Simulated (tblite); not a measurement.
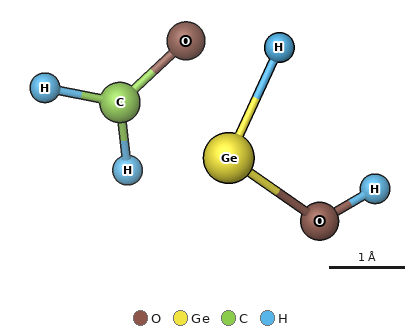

The structure (ball-and-stick view, seen at a tilt). Sticks mark near contacts. Bond lengths as drawn: C–H 1.10 Å, C–O 1.22 Å, Ge–H 1.64 Å, Ge–O 1.76 Å and H–O 0.96 Å.

## Energy and gradient calculation of CH4GeO2 (charge +1)

System: CH4GeO2, charge +1, multiplicity 2.
Method: GFN1-xTB, R-SCC (tblite 0.8.0).

The geometry is that of the parent species in another charge or spin state. The geometry comes from this level: GFN2-xTB.

**The input (calc.py)**
```python
# GFN1-xTB energy and gradient
import json
import numpy as np
from tblite.interface import Calculator

symbols = ["O", "Ge", "C", "O", "H", "H", "H", "H"]
numbers = np.array([8, 32, 6, 8, 1, 1, 1, 1])
positions = np.array([
    [-1.643400, 0.803640, -0.723960],
    [-0.111480, 1.306320, -0.008900],
    [1.127070, -0.828990, -0.170090],
    [0.468950, -0.893490, 0.858200],
    [-2.337580, 0.377390, -0.225300],
    [-0.430660, 0.995470, 1.570080],
    [2.208520, -0.640990, -0.152310],
    [0.718580, -1.119360, -1.147720],
]) / 0.529177210903  # angstrom to bohr

tb = Calculator("GFN1-xTB", numbers, positions, charge=1, uhf=1)
tb.set("verbosity", 0)
tb.set("accuracy", 0.1)
result = tb.singlepoint()

print(f"E(total): {result.get('energy') * 27.211386:.8f} eV")
eps = np.atleast_2d(result.get("orbital-energies")) * 27.211386
occ = np.atleast_2d(result.get("orbital-occupations"))
filled = occ.sum(axis=0) if eps.shape[0] == 1 else occ[0]
homo = np.nonzero(filled > 0.5)[0].max()
print("  MO   occupation   energy/eV")
for i in range(max(0, homo - 4), min(eps.shape[1], homo + 5)):
    print(f"{i + 1:4d} {filled[i]:10.4f} {eps[0, i]:12.4f}")
mu = result.get("dipole") * 2.541746
print(f"dipole: {np.linalg.norm(mu):.4f} D, components " + " ".join(f"{c:.4f}" for c in mu))
q = result.get("charges")
g = result.get("gradient")
print("atom     charge      dE/dx        dE/dy        dE/dz   (Eh/bohr)")
for i, s in enumerate(symbols):
    print(f"{s:<2}{i + 1:<3} {q[i]:9.4f} {g[i, 0]:12.7f} {g[i, 1]:12.7f} {g[i, 2]:12.7f}")
print(f"gradient norm {np.linalg.norm(g):.6f} Eh/bohr")
out = {k: np.asarray(result.get(k)).tolist() for k in ("energy", "gradient", "charges", "dipole", "orbital-energies", "orbital-occupations")}
out.update(symbols=symbols, positions=(positions * 0.529177210903).tolist())
json.dump(out, open("results.json", "w"))
```

Hardware: 1 thread of Intel Xeon @ 2.50GHz (Skylake/Cascade Lake), 189 GiB of memory available, shared host.

Launch command:
```bash
python calc.py
```

**What the program printed**
```
E(total): -401.67260581 eV
  MO   occupation   energy/eV
   8     2.0000     -20.7950
   9     2.0000     -19.7348
  10     2.0000     -19.1190
  11     2.0000     -18.0403
  12     1.0000     -17.4673
  13     0.0000     -14.3381
  14     0.0000     -12.7537
  15     0.0000     -11.8815
  16     0.0000     -10.8383
dipole: 4.2517 D, components 1.2600 4.0351 -0.4555
atom     charge      dE/dx        dE/dy        dE/dz   (Eh/bohr)
O 1     -0.5146   -0.0165520   -0.0059258    0.0032389
Ge2      0.7685    0.0243594    0.0084205   -0.0273318
C 3      0.3906    0.0022829    0.0170737   -0.0146470
O 4     -0.4004   -0.0066651   -0.0060620    0.0179378
H 5      0.4102    0.0069780    0.0035098   -0.0009853
H 6      0.1827   -0.0093666   -0.0131662    0.0178644
H 7      0.0808   -0.0027715   -0.0028012    0.0005059
H 8      0.0822    0.0017348   -0.0010487    0.0034172
gradient norm 0.057609 Eh/bohr
```

**Key numbers**

| quantity | value |
| --- | --- |
| outcome | converged |
| total energy | −14.761196 hartree |
| basis functions | 29 |
| largest force | 1.932 eV/Å |
| peak memory | 0.067 GiB |

**Notes**

The record of the run, not the program, notes: no spin polarisation.

The tblite run behind this (8 atoms in its input) took 0.33 s (wall time) on one thread of Intel Xeon at 2.5 GHz (Skylake/Cascade Lake). The machine was shared, so the time is rough.
